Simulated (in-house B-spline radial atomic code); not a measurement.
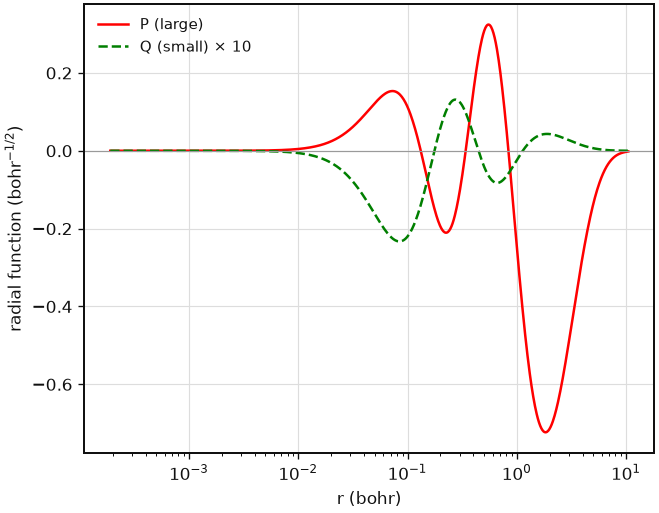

The dubnium ion Db⁺; electrons: [Rn] 5f14 6d2 7s2 (open shells shared over both j by 2j + 1). Method: Dirac-Hartree-Fock, average of configuration, Fermi nucleus, basis-set limit; computed with an in-house B-spline radial code.

The plot shows the large and small radial components of one occupied spinor.

Q: Which spinor (n, l, j) is it?

Answer: It is 6d5/2. The spinor has κ = −3: the large component has l = 2 and 3 radial nodes (r = 0.132, 0.341 and 0.839 bohr), the small one has l = 3. The small component carries 0.011 % of the norm; ⟨r⟩ = 2.31 bohr and the eigenvalue is −14.4 eV. The nodes of P give n − l − 1 and its extent picks the shell; Q has as many nodes as P for κ < 0 and one more for κ > 0.

Run time: a run of the calculation behind this took 2.3 s on one thread (processor not recorded).
